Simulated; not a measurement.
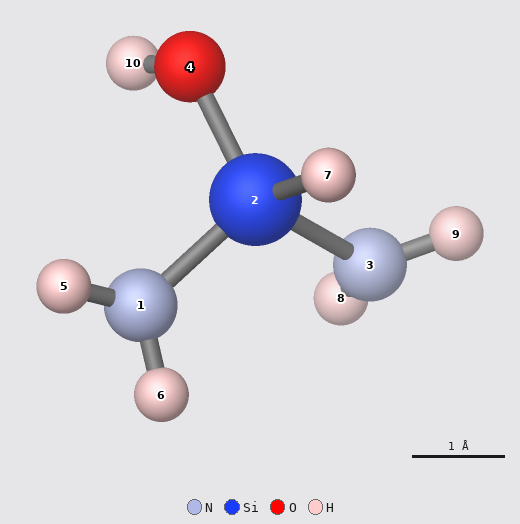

**Figure 1.** The structure as given in the input (ball-and-stick view, seen at a tilt; atoms are numbered from 1 in the order of the input).

## Run report: SiN₂H₆O, single-point calculation

The run: single-point calculation of SiN₂H₆O. Method and program: r2SCAN0/def2-SVP, RKS.

A bond length was changed on purpose from its optimised value.

### Input file
```yaml
crystal:
  periodic: [false, false, false]
  atoms:
    - {symbol: N, position_ang: [-0.664382, 1.415795, -0.251828]}
    - {symbol: Si, position_ang: [0.603418, 0.285995, -0.026928]}
    - {symbol: "N", position_ang: [-0.248600, -1.249800, 0.847400]}
    - {symbol: O, position_ang: [1.317818, 0.081995, -1.498228]}
    - {symbol: H, position_ang: [-0.509582, 2.236595, -0.814228]}
    - {symbol: H, position_ang: [-1.302082, 1.605595, 0.504172]}
    - {symbol: H, position_ang: [1.753818, 0.659795, 0.829972]}
    - {symbol: H, position_ang: [-1.123500, -1.625000, 0.519700]}
    - {symbol: H, position_ang: [0.302300, -1.942900, 1.325300]}
    - {symbol: H, position_ang: [0.731918, -0.117105, -2.230628]}
basis:
  gaussian: {orbitals: def2-SVP}
output: {orbitals: {seedname: orbitals}}
accuracy: high
hamiltonian: {xc: {name: r2SCAN0}}
```

Run on 1 thread of Arm Neoverse V1, 24 GiB of memory available, shared host.

Launch command:
```bash
dft run in.yaml --threads 1 --pin off --max-ram 3480MiB --events-out events.jsonl --progress --plain --runs-dir runs
```

### The program's output
```
Functional definition: r2SCAN0
  name "r2SCAN0"
  parameter a = 0.25
  parameter k0 = 0.174
  parameter k1 = 0.065
  parameter a1 = 4.9479
  exchange = (1 - a)*r2scan_x(k0 = k0, k1 = k1, a1 = a1) + a*exact_x
  correlation = r2scan_c
2058 factors; integrals over basis functions are off by at most 3.9e-9 eV
mean field evaluation 1: about -12983.4528 eV, gradient 7.4e1 eV
mean field evaluation 2: about -12977.4850 eV, gradient 8.9e1 eV
mean field evaluation 4: about -12993.8024 eV, gradient 2.7e0 eV
mean field evaluation 8: about -12994.0485 eV, gradient 1.5e-1 eV
mean field evaluation 16: about -12994.0486 eV, gradient 1.2e-5 eV
mean field -12994.04858331 eV, -477.5224777541 hartree, gradient 9.2e-8 eV, S^2 0.000000; 0 other end points of the search recorded, 0 dependent functions left out
reference -12994.04858395 eV, -477.5224777775 hartree; 21, 21 occupied and 69, 69 virtual orbitals, 2058 factors
Total energy: -12994.04858395 eV, -477.5224777775 hartree
```

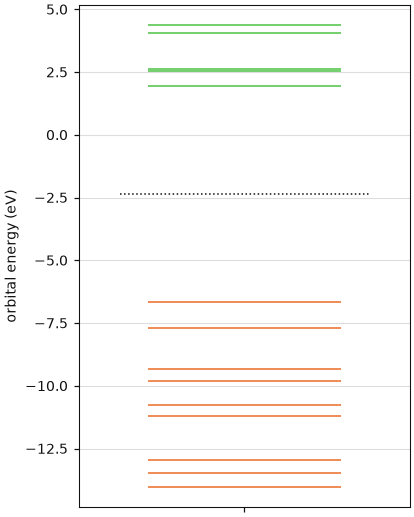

**Figure 2.** Orbital energies near the frontier; the dotted line parts filled from empty levels, and levels within 0.02 eV of each other stand side by side. Highest filled −6.67 eV, lowest empty 1.96 eV, 8.63 eV apart.

### Key numbers

| quantity | value |
| --- | --- |
| outcome | converged |
| total energy | −477.522478 hartree |
| basis functions | 90 |
| SCF solution under orbital rotations | stable |
| HOMO | −6.67 eV |
| LUMO | 1.96 eV |
| wall time | 16 s |
| peak memory | 0.36 GiB |
